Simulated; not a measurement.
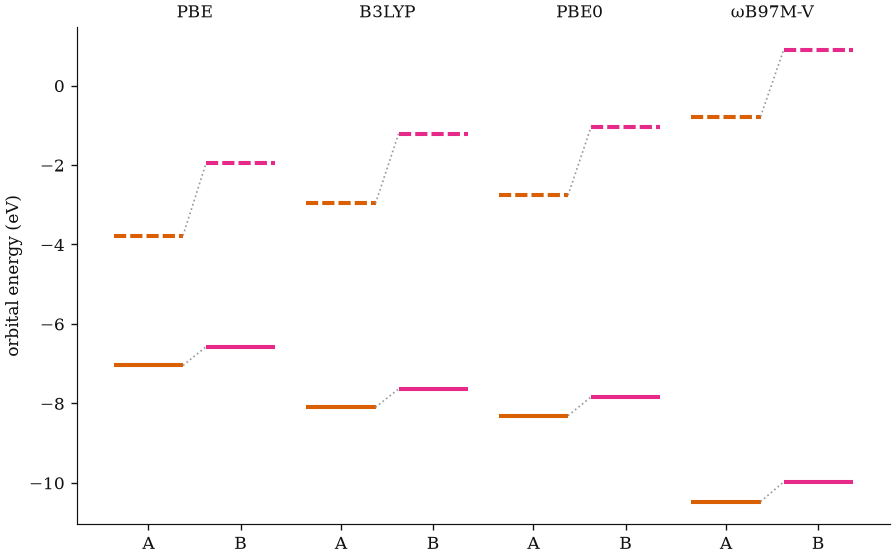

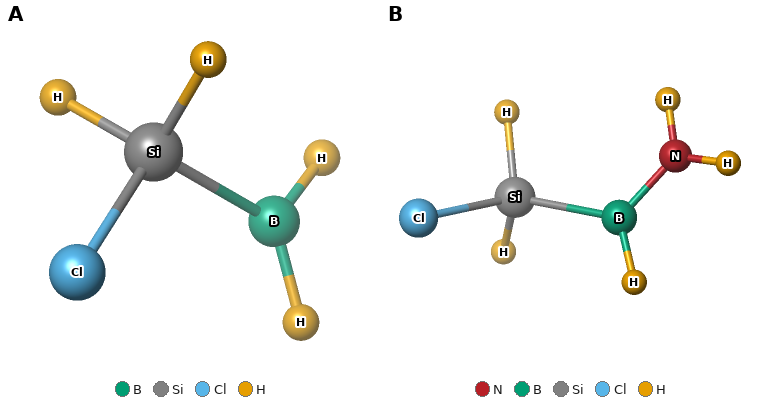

One change: A, BSiH₄Cl (SMILES B[SiH2]Cl), becomes B, BSiNH₅Cl (SMILES NB[SiH2]Cl). H on B is replaced by NH₂. HOMO (solid) and LUMO (dashed) computed in def2-TZVPP at PBE0-D4/def2-TZVP geometries, both minima by their frequencies, gas phase. Empty levels above zero depend strongly on the basis.

### What does the change do to HOMO and LUMO?

PBE: the HOMO rises by 0.47 eV, the LUMO rises by 1.83 eV, and the separation goes from 3.27 to 4.63 eV. B3LYP: the HOMO rises by 0.46 eV, the LUMO rises by 1.76 eV, and the separation goes from 5.13 to 6.43 eV. PBE0: the HOMO rises by 0.47 eV, the LUMO rises by 1.73 eV, and the separation goes from 5.55 to 6.80 eV. ωB97M-V: the HOMO rises by 0.49 eV, the LUMO rises by 1.68 eV, and the separation goes from 9.69 to 10.88 eV.

### Do the functionals agree on the effect?

They agree on the direction for both levels; the HOMO shift lies between 0.46 and 0.49 eV and the LUMO shift between 1.68 and 1.83 eV, while the separations themselves differ by up to 6.4 eV between functionals.

Caveats: one conformer of each flexible molecule.
